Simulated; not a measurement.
## CuPd in the L11 ordering: electron–phonon coupling and resistivity

Question: is the lattice of CuPd in the L11 ordering stable, and if so, what are its coupling constant and resistivity?

Program: an electronic-structure code. Level of theory: DFT PBEsol, scalar-relativistic, plane waves, PAW. Results are calculated unless marked as measured.

The structure was built from a prototype and need not be the compound's stable phase.

## 1. Starting point

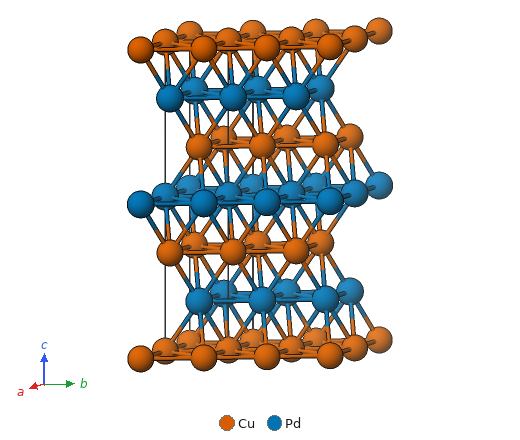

The cell as given, slightly off an axis (copper orange, palladium blue). 2×3×1 cells are drawn. This picture shows the conventional cell, with its axes. Some periodic images of atoms are drawn too.

## 2. Relaxation

The structure is brought to rest under this functional.

Input file input.yaml:

```yaml
crystal:
  lattice:
    - [3.75522, 1.87761, 1.87761]
    - [1.87761, 3.75522, 1.87761]
    - [1.87761, 1.87761, 3.75522]
  atoms:
    - { symbol: Cu, position: [0.0, 0.0, 0.0] }
    - { symbol: Pd, position: [0.5, 0.5, 0.5] }
kpoints:
  mp_grid: { grid: [12, 12, 12] }
hamiltonian:
  xc: pbesol
scf:
  occupations: { method: gaussian, width: 0.1 }
output:
  forces: true
  stress: true
  eigenvalues: true
  write_density: true
  write_potential: true
  elf: true
  volumetric_format: npy
relax:
  adjacent_minimum: "off"
  f_tol: 0.005
  max_steps: 80
  cell: { stress_tol: 0.05 }
```

Command:

```bash
$ dft run input.yaml --threads 4 --pin off --max-ram 8192MiB --backend cpu --events-out ev --progress --plain --runs-dir out
```

Numbers of over 12 decimals in the logs are rounded to 6 here.

The program printed:

```text
basis.fft_grid_basis auto: the FFT boxes are laid along the combinations [[1, -1, 0], [0, 1, 0], [0, -1, 1]] of the cell's own vectors, 2.655, 4.599 and 2.655 Å long. The dense box has 18×32×18 points. Along the cell's own vectors, as sized, it would have 32×32×32, 3.16 times as many. Of the 12 symmetry operations that the crystal satisfies within crystal.symmetry.tolerance (time reversal apart; of a slab, those that [...]
Engine: dft, aarch64-unknown-linux-gnu
Pseudopotentials: kind: paw
Pseudopotential: Cu, paw, valence charge 19, recommended cutoff 420 eV (normal), Cu.paw
Pseudopotential: Pd, paw, valence charge 18, recommended cutoff 420 eV (normal), Pd.paw
Functional definition: PBEsol
  exchange = pbesol_x
  correlation = pbesol_c
Crystal: 2 atoms, lattice volume = 26.477 Å³
Basis set: ecut = 420 eV, 525 PW (Γ), FFT grids on a1−a2, a2, −a2+a3, exchange–correlation on 36×64×36 points (8 copies of the dense FFT grid, shifted against one another)
Bands: 23, of which v1, the nominal top of the filled ones, is band 19 counted from 1 (18 counted from 0)
Symmetry: 12 space group operations
Space group: R-3m (ITA 166), of the structure as read, at distance tolerance 3.0e-5 Å
k-points: 189 of 1728
Non-local potential: Cu, projectors of the file, l = 0: 3, l = 1: 2, l = 2: 3, l = 3: 1
Non-local potential: Pd, projectors of the file, l = 0: 2, l = 1: 2, l = 2: 2, l = 3: 1
PAW form: soft (Blöchl's): semilocal exchange-correlation on the pseudo side does not see the compensation charge
PAW frozen core: Cu, regenerated for the run's functional, and the local potential with it (the file was generated under x = pbe(κ = 0.804, μ = 0.219515), c = pbe(β = 0.066725))
PAW frozen core: Pd, regenerated for the run's functional, and the local potential with it (the file was generated under x = pbe(κ = 0.804, μ = 0.219515), c = pbe(β = 0.066725))
PAW one-centre angular grid: Cu, 590 points (default); XC on 64 Gauss nodes
PAW one-centre angular grid: Pd, 590 points (default); XC on 64 Gauss nodes
Initial density: superposition of atomic densities (neutral atoms: chi_scale 0, normalization atom), corrected by the library's trained network
Initial wavefunctions: pseudopotential atomic-orbital guess
Functional: x = pbesol(κ = 0.804, μ = 0.123457), c = pbesol(β = 0.046)
SCF iter   1: F=—  HF=-13495.592473 eV  |F-HF|=—  |Δ(HF+E_count)|=         —  Δρ=1.50e-2  dr2=6.58e-2  ethr=1.77e-3  ⟨swp⟩=5.3  Hψ=17703  notcnv=0
preconditioner: auto → none  [metal: Δε(μ)=0.002 eV  Ē_g=10.786 eV  σ=0.100 eV  W_gap=0.01  n_scr=8 (ndim 8)  ℏωp=33.1 eV  f_vac=0.000  D(μ)=0.83/eV (n_scr^D=2)  sad-step TF]
SCF iter   2: F=—  HF=-13495.584911 eV  |F-HF|=—  |Δ(HF+E_count)|=   7.56e-3  Δρ=9.48e-3  dr2=4.08e-2  ethr=1.78e-4  ⟨swp⟩=2.3  Hψ=7081  notcnv=0  defer=25
SCF iter   3: F=—  HF=-13495.579506 eV  |F-HF|=—  |Δ(HF+E_count)|=   5.41e-3  Δρ=2.06e-3  dr2=1.37e-3  ethr=1.10e-4  ⟨swp⟩=1.0  Hψ=4288  notcnv=0  defer=25
SCF iter   4: F=—  HF=-13495.579208 eV  |F-HF|=—  |Δ(HF+E_count)|=   2.98e-4  Δρ=1.44e-3  dr2=6.38e-4  ethr=3.71e-6  ⟨swp⟩=2.4  Hψ=7158  notcnv=0  defer=25
SCF iter   5: F=—  HF=-13495.579127 eV  |F-HF|=—  |Δ(HF+E_count)|=   8.17e-5  Δρ=2.34e-4  dr2=2.10e-5  ethr=1.72e-6  ⟨swp⟩=1.0  Hψ=4292  notcnv=0  defer=25
SCF iter   6: F=—  HF=-13495.579119 eV  |F-HF|=—  |Δ(HF+E_count)|=   7.42e-6  Δρ=3.30e-5  dr2=1.76e-7  ethr=5.66e-8  ⟨swp⟩=1.3  Hψ=4433  notcnv=0  defer=28
SCF iter   7: F=-13495.579119 eV  HF=-13495.579119 eV  |F-HF|=9.41e-9  |Δ(HF+E_count)|=   1.48e-7  Δρ=8.10e-6  dr2=8.50e-9  ethr=2.70e-10  ⟨swp⟩=9.2  Hψ=28414  notcnv=0
SCF 1 converged in 7 iterations: F = -13495.579119 eV  dr2 = 8.50e-9
  greatest PAW one-centre occupation: 1.000 electrons in one spin orbital (limit 2), on the Cu atom at site 0 (counted from 0), in its partial waves of l = 0
relax step   1: F+E_penalty+E_count = -13495.57911945 eV  Δ(F+E_penalty+E_count) = +0.000e0 eV  max|allowed force component| = 5.722e-28 eV/Å  Δτ_max = 0.0000 Å  P = -1.676 GPa  Ω = 26.477 Å³  (7 SCF iters, dr2 threshold 1.00e-7 eV, accepted)
Crystal: 2 atoms, lattice volume = 26.221 Å³
Initial density: handed on by an earlier stage of this run
Initial wavefunctions: those handed on with the density
iter 1 solved again at ethr=5.43e-6 eV; its pass at ethr=3.10e-3 eV (dr2=2.01e-3 eV) is discarded
SCF iter   1: F=—  HF=-13495.591514 eV  |F-HF|=—  |Δ(HF+E_count)|=         —  Δρ=2.86e-3  dr2=1.97e-3  ethr=5.43e-6  ⟨swp⟩=2.0  Hψ=22590  notcnv=0
preconditioner: auto → none  [metal: Δε(μ)=0.026 eV  Ē_g=10.885 eV  σ=0.100 eV  W_gap=0.15  n_scr=8 (ndim 8)  ℏωp=33.2 eV  f_vac=0.000  D(μ)=0.80/eV (n_scr^D=2)]
SCF iter   2: F=—  HF=-13495.591117 eV  |F-HF|=—  |Δ(HF+E_count)|=   3.96e-4  Δρ=1.11e-3  dr2=3.05e-4  ethr=5.31e-6  ⟨swp⟩=1.9  Hψ=6076  notcnv=0
SCF iter   3: F=—  HF=-13495.591064 eV  |F-HF|=—  |Δ(HF+E_count)|=   5.31e-5  Δρ=3.12e-4  dr2=1.82e-5  ethr=8.23e-7  ⟨swp⟩=1.0  Hψ=4371  notcnv=0
SCF iter   4: F=—  HF=-13495.591055 eV  |F-HF|=—  |Δ(HF+E_count)|=   9.36e-6  Δρ=1.03e-4  dr2=1.69e-6  ethr=4.92e-8  ⟨swp⟩=2.2  Hψ=6463  notcnv=0
iter 5 did not close the SCF: its close was put off for the readings that it lacked (scf_convergence_deferred on its scf_iter line)
SCF iter   5: F=-13495.591055 eV  HF=-13495.591055 eV  |F-HF|=7.44e-9  |Δ(HF+E_count)|=   2.25e-7  Δρ=1.48e-5  dr2=1.57e-8  ethr=4.58e-9  ⟨swp⟩=2.4  Hψ=6307  notcnv=0
SCF iter   6: F=-13495.591055 eV  HF=-13495.591055 eV  |F-HF|=4.89e-10  |Δ(HF+E_count)|=  3.78e-10  Δρ=3.31e-6  dr2=5.04e-10  ethr=4.26e-11  ⟨swp⟩=5.1  Hψ=25336  notcnv=0
SCF 2 converged in 6 iterations: F = -13495.591055 eV  dr2 = 5.04e-10
relax step   2: F+E_penalty+E_count = -13495.59105459 eV  Δ(F+E_penalty+E_count) = -1.194e-2 eV  max|allowed force component| = 3.366e-29 eV/Å  Δτ_max = 0.0000 Å  P = -0.098 GPa  Ω = 26.221 Å³  energy of the carried Pulay correction = +1.200e-4 eV  (6 SCF iters, dr2 threshold 2.00e-7 eV, accepted)
Crystal: 2 atoms, lattice volume = 26.253 Å³
iter 1 solved again at ethr=1.34e-6 eV; its pass at ethr=3.10e-3 eV (dr2=4.95e-4 eV) is discarded
SCF iter   1: F=—  HF=-13495.593474 eV  |F-HF|=—  |Δ(HF+E_count)|=         —  Δρ=2.03e-3  dr2=4.44e-4  ethr=1.34e-6  ⟨swp⟩=2.0  Hψ=25457  notcnv=0
preconditioner: auto → Kerker (q_TF=auto, 2.889 Å⁻¹)  [metal: Δε(μ)=0.009 eV  Ē_g=10.870 eV  σ=0.100 eV  W_gap=0.05  n_scr=14 (ndim 8)  ℏωp=33.2 eV  f_vac=0.000  D(μ)=0.84/eV (n_scr^D=2)]
SCF iter   2: F=—  HF=-13495.593362 eV  |F-HF|=—  |Δ(HF+E_count)|=   1.12e-4  Δρ=1.00e-3  dr2=1.28e-4  ethr=1.20e-6  ⟨swp⟩=1.0  Hψ=4347  notcnv=0
SCF iter   3: F=—  HF=-13495.593318 eV  |F-HF|=—  |Δ(HF+E_count)|=   4.36e-5  Δρ=1.87e-4  dr2=5.33e-6  ethr=3.47e-7  ⟨swp⟩=2.6  Hψ=7080  notcnv=0
SCF iter   4: F=—  HF=-13495.593318 eV  |F-HF|=—  |Δ(HF+E_count)|=   5.93e-7  Δρ=1.13e-4  dr2=2.94e-6  ethr=1.44e-8  ⟨swp⟩=2.0  Hψ=6163  notcnv=0
SCF iter   5: F=—  HF=-13495.593317 eV  |F-HF|=—  |Δ(HF+E_count)|=   5.01e-7  Δρ=2.32e-5  dr2=2.76e-7  ethr=7.94e-9  ⟨swp⟩=2.3  Hψ=5821  notcnv=0
SCF iter   6: F=-13495.593317 eV  HF=-13495.593317 eV  |F-HF|=3.99e-8  |Δ(HF+E_count)|=   5.93e-8  Δρ=8.73e-6  dr2=3.33e-8  ethr=5.41e-10  ⟨swp⟩=8.3  Hψ=28567  notcnv=0
SCF 3 converged in 6 iterations: F = -13495.593317 eV  dr2 = 3.33e-8
relax step   3: F+E_penalty+E_count = -13495.59331717 eV  Δ(F+E_penalty+E_count) = -2.263e-3 eV  max|allowed force component| = 1.178e-28 eV/Å  Δτ_max = 0.0000 Å  P = -0.328 GPa  Ω = 26.253 Å³  energy of the carried Pulay correction = +1.013e-4 eV  (6 SCF iters, dr2 threshold 2.00e-7 eV, accepted)
[...]
relax step   4: F+E_penalty+E_count = -13495.59341396 eV  Δ(F+E_penalty+E_count) = -9.680e-5 eV  max|allowed force component| = 7.573e-29 eV/Å  Δτ_max = 0.0000 Å  P = +0.158 GPa  Ω = 26.184 Å³  energy of the carried Pulay correction = +1.354e-4 eV  (6 SCF iters, dr2 threshold 2.00e-7 eV, accepted)
[...]
relax step   5: F+E_penalty+E_count = -13495.59341489 eV  Δ(F+E_penalty+E_count) = -9.215e-7 eV  max|allowed force component| = 3.366e-29 eV/Å  Δτ_max = 0.0000 Å  P = +0.002 GPa  Ω = 26.206 Å³  energy of the carried Pulay correction = +1.248e-4 eV  (6 SCF iters, dr2 threshold 8.81e-8 eV, accepted)
Initial wavefunctions: pseudopotential atomic-orbital guess (no wavefunctions were taken with the density)
iter 1 solved again at ethr=6.51e-9 eV; its pass at ethr=3.10e-3 eV (dr2=2.41e-6 eV) is discarded
SCF iter   1: F=—  HF=-13495.593247 eV  |F-HF|=—  |Δ(HF+E_count)|=         —  Δρ=1.40e-4  dr2=2.34e-7  ethr=6.51e-9  ⟨swp⟩=4.1  Hψ=31352  notcnv=0
SCF iter   2: F=—  HF=-13495.593246 eV  |F-HF|=—  |Δ(HF+E_count)|=   5.61e-7  Δρ=7.30e-5  dr2=1.01e-7  ethr=6.32e-10  ⟨swp⟩=2.3  Hψ=7216  notcnv=0
SCF iter   3: F=—  HF=-13495.593246 eV  |F-HF|=—  |Δ(HF+E_count)|=   4.29e-7  Δρ=1.05e-5  dr2=6.47e-9  ethr=2.74e-10  ⟨swp⟩=2.1  Hψ=6072  notcnv=0
SCF iter   4: F=—  HF=-13495.593246 eV  |F-HF|=—  |Δ(HF+E_count)|=   1.38e-9  Δρ=1.75e-6  dr2=5.05e-10  ethr=1.75e-11  ⟨swp⟩=2.0  Hψ=7850  notcnv=0
SCF iter   5: F=—  HF=-13495.593246 eV  |F-HF|=—  |Δ(HF+E_count)|=  4.77e-10  Δρ=9.48e-7  dr2=5.69e-11  ethr=1.37e-12  ⟨swp⟩=2.0  Hψ=5892  notcnv=0
SCF iter   6: F=-13495.593246 eV  HF=-13495.593246 eV  |F-HF|=2.00e-11  |Δ(HF+E_count)|=  8.55e-11  Δρ=4.04e-7  dr2=1.88e-11  ethr=1.00e-12  ⟨swp⟩=5.0  Hψ=18744  notcnv=0
SCF 6 converged in 6 iterations: F = -13495.593246 eV  dr2 = 1.88e-11
relax step   6: F+E_penalty+E_count = -13495.59324648 eV  Δ(F+E_penalty+E_count) = +1.684e-4 eV  max|allowed force component| = 1.683e-28 eV/Å  Δτ_max = 0.0000 Å  P = +0.008 GPa  Ω = 26.206 Å³  stress off target by 2.42e-2 GPa  SCF on the basis re-selected at this cell (its energy is not comparable with the rows above)  (6 SCF iters)
basis re-selected at this cell: Δ(F+E_penalty+E_count) = +1.684e-4 eV, ΔP = +0.006 GPa vs the last step (what re-selecting the basis moved, of the pressure what is left beyond the Pulay correction that the steps carried, after the strain that the cell walked since its last selection, with what the two solves' SCF thresholds leave and, on support functions, any second-order correction that the steps lacked; it is no m [...]
SCF converged after 6 iterations
Free energy (F): -13495.593246 eV
Harris-Foulkes:  -13495.593246 eV  (|F-HF|=2.00e-11)
Internal energy: -13495.589099 eV  (E = F + TS)
E sigma→0 (E₀):  -13495.591173 eV
Entropy (-TS):   -0.004147 eV (-2.074 meV/atom)
Fermi energy:    18.606963 eV
--- Per-component energies (eV) ---
  E_band       = -477.215114
  E_kinetic    = 814.963331
  E_local      = -5835.358155  (includes V_loc(G=0)·N_el)
  E_nonlocal   = 613.164961
  E_hartree    = 2520.187303
  E_xc         = -256.982682
  E_vxc        = -326.932415  (∫ρ·V_xc dr)
  E_paw        = -5313.513646  (= ΣΔE_a)
  E_vpaw       = -783.427555  (= ΣTr[D̂ρ^β])
  E_aug_tail   = 0.000418  (compensation charges beyond the density's cutoff)
  E_ewald      = -6038.559355
  E_core_change = 0.508726  (= ΣΔE_core)
  E_smearing   = -0.004147  (= −TS)
  E_closure    = 0.000000  (closes the sum)
  Σ components = -13495.593246   (vs F -13495.593246, Δ=0.00e0)
--- Forces (eV/Å), atoms counted from 1 ---
  atom   1  Cu    -0.00000000     0.00000000     0.00000000
  atom   2  Pd    -0.00000000     0.00000000    -0.00000000
  max |Σ_I F_I| component: 1.21e-27 eV/Å
--- Stress (GPa, compression-positive) ---
        0.007904       0.008170       0.008170
        0.008170       0.007904       0.008170
        0.008170       0.008170       0.007904
  P = ⅓ Tr σ = 0.0079 GPa (0.079 kbar)
--- Band table (eV; the first three rows and the last of 189) ---
  k-point 0: bands = [... 15 lower, 16.9667, 16.9667, 18.0879, 18.0879, 18.9497, 24.9844, 35.7315, 38.2642]
  k-point 1: bands = [... 15 lower, 16.8949, 16.9932, 17.2787, 18.0329, 19.9626, 25.0677, 35.6483, 36.8833]
  k-point 2: bands = [... 15 lower, 16.4427, 16.7961, 17.0975, 17.8819, 21.3496, 25.4021, 33.0636, 36.3496]
  k-point 188: bands = [... 15 lower, 16.2586, 16.8382, 16.8382, 17.4604, 17.4604, 31.8805, 34.4332, 36.2725]
--- Relaxed structure (5 steps of the walk, 5 accepted, 1 SCFs on fresh bases) ---
  F+E_penalty+E_count = -13495.59324648 eV   max|allowed force component| = 1.683e-28 eV/Å   (the final SCF, on the basis selected at the relaxed cell)
  cell:  # Å, volume = 26.2058 Å³
    - [3.697873, 1.803933, 1.803933]
    - [1.803933, 3.697873, 1.803933]
    - [1.803933, 1.803933, 3.697873]
  atoms:
    - { symbol: Cu, position: [0, 0, 0] }
    - { symbol: Pd, position: [0.500000, 0.500000, 0.500000] }
```

Run time: 9.8 s. Hardware: 4 threads of Arm Neoverse V2, shared host; peak memory 0.41 GiB.

Step by step:

```
step  energy less that of the first step (eV)  largest force component (eV/Å)  pressure (GPa)  volume (Å³)
   1                                   0.0000                          0.0000           -1.68        26.48
   2                                  -0.0119                          0.0000           -0.10        26.22
   3                                  -0.0142                          0.0000           -0.33        26.25
   4                                  -0.0143                          0.0000            0.16        26.18
   5                                  -0.0143                          0.0000            0.00        26.21
  6*                                  -0.0141                          0.0000            0.01        26.21
```

Relaxation steps marked * repeat the geometry before them on a plane-wave basis chosen anew for their cell, so energy and pressure can jump there.

The run keeps the 12 symmetry operations that it works with, so distortions that break them were not tested.

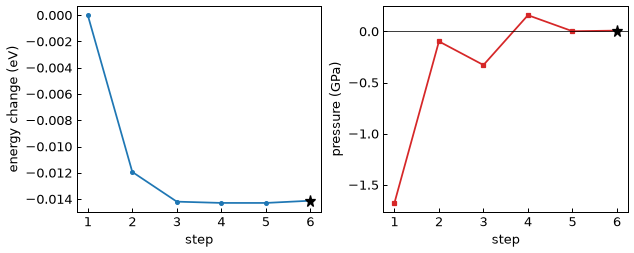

Energy and pressure along the relaxation. Stars mark steps on a basis chosen anew.

```
conventional cell, symmetrised  before   after  change
                         a (Å)   2.655   2.678  +0.9 %
                         b (Å)   2.655   2.678  +0.9 %
                         c (Å)  13.008  12.654  -2.7 %
              volume (Å³/atom)   13.24   13.10  -1.0 %
```

Final coordinates:

```xyz
2
Lattice="3.6979 1.8039 1.8039 1.8039 3.6979 1.8039 1.8039 1.8039 3.6979" Properties=species:S:1:pos:R:3 pbc="T T T"
Cu    0.0000    0.0000    0.0000
Pd    3.6529    3.6529    3.6529
```

This step gave:

* pressure: 0.007904 GPa
* volume per atom: 13.10 Å³
* metallic on mesh: yes
* gap on the k-mesh: 0 eV

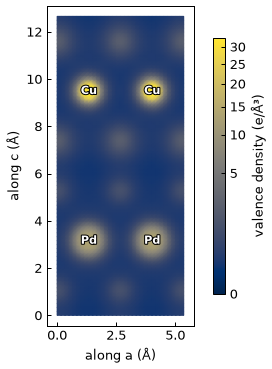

Valence density in the ac plane of the conventional cell at fractional y = 0.000, with atoms of Cu and Pd within 0.2 Å of it. It is the smooth field of the valence electrons, not physical close to the nuclei. The map starts off the cell's origin, so that atoms lie inside it. The colour scale is stretched toward low values.

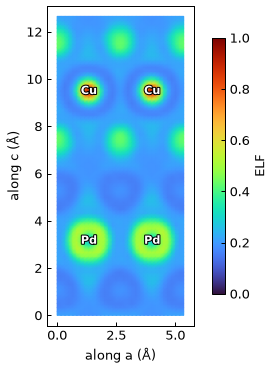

ELF in the ac plane of the conventional cell at fractional y = 0.000, with atoms of Cu and Pd within 0.2 Å of it. It is the smooth field of the valence electrons, not physical close to the nuclei. The map starts off the cell's origin, so that atoms lie inside it.

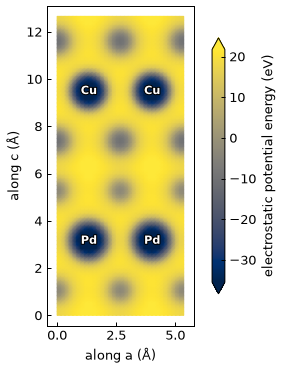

Electrostatic potential energy in the ac plane of the conventional cell at fractional y = 0.000, with atoms of Cu and Pd within 0.2 Å of it. With pseudopotentials it is smooth inside the atoms' cores, unlike the true potential. The map starts off the cell's origin, so that atoms lie inside it.

The largest force is now zero by symmetry and the largest stress component 0.0082 GPa.

## 3. Relaxing tightly for phonons

No force is left; the cell is relaxed once more with another smearing and tight thresholds.

Input file input.yaml:

```yaml
crystal:
  lattice:
    - [3.6978732959, 1.8039331443, 1.8039331443]
    - [1.8039331443, 3.6978732959, 1.8039331443]
    - [1.8039331443, 1.8039331443, 3.6978732959]
  atoms:
    - { symbol: Cu, position: [0.0, 0.0, 0.0] }
    - { symbol: Pd, position: [0.5, 0.5, 0.5] }
kpoints:
  mp_grid: { grid: [12, 12, 12] }
hamiltonian:
  xc: pbesol
scf:
  occupations: { method: methfessel_paxton, width: 0.2 }
output:
  forces: true
  stress: true
  eigenvalues: true
relax:
  adjacent_minimum: "off"
  f_tol: 0.001
  max_steps: 60
  cell: { stress_tol: 0.01 }
```

The program printed:

```text
[the first part of the log is left out]
  E_xc         = -256.983107
  E_vxc        = -326.933003  (∫ρ·V_xc dr)
  E_paw        = -5313.531328  (= ΣΔE_a)
  E_vpaw       = -783.460080  (= ΣTr[D̂ρ^β])
  E_aug_tail   = 0.000419  (compensation charges beyond the density's cutoff)
  E_ewald      = -6038.726923
  E_core_change = 0.508726  (= ΣΔE_core)
  E_smearing   = 0.001106  (= −TS)
  E_closure    = -0.000000  (closes the sum)
  Σ components = -13495.590941   (vs F -13495.590941, Δ=0.00e0)
[...]
--- Stress (GPa, compression-positive) ---
        0.002656      -0.000846      -0.000846
       -0.000846       0.002656      -0.000846
       -0.000846      -0.000846       0.002656
  P = ⅓ Tr σ = 0.0027 GPa (0.027 kbar)
--- Band table (eV; the first three rows and the last of 189) ---
[...]
--- Relaxed structure (4 steps of the walk, 4 accepted, 1 SCFs on fresh bases) ---
[...]
cell:  # Å, volume = 26.2039 Å³
    - [3.698436, 1.804880, 1.804880]
    - [1.804880, 3.698436, 1.804880]
    - [1.804880, 1.804880, 3.698436]
  atoms:
    - { symbol: Cu, position: [0, 0, 0] }
    - { symbol: Pd, position: [0.5, 0.5, 0.500000] }
```

It took 7.2 s on 4 threads; peak memory 0.41 GiB.

Little changed from the start: no atom moved by 0.005 Å and no cell edge by 0.1 %.

Numbers from this step:

* pressure: 0.002656 GPa

The largest force is now zero by symmetry and the largest stress component 0.0027 GPa, small enough for phonons.

(Continued in part 2 of 4.)

[Logs are printed without paths, hosts, clocks, repeated set-up lines and the standing remarks that a program may print on its own settings, such as how far it seeks lower states.]

[Hosts, paths, dates, database ids (printed as entryN), source tags and the programs' standing remarks are cut or masked in the printed files.]
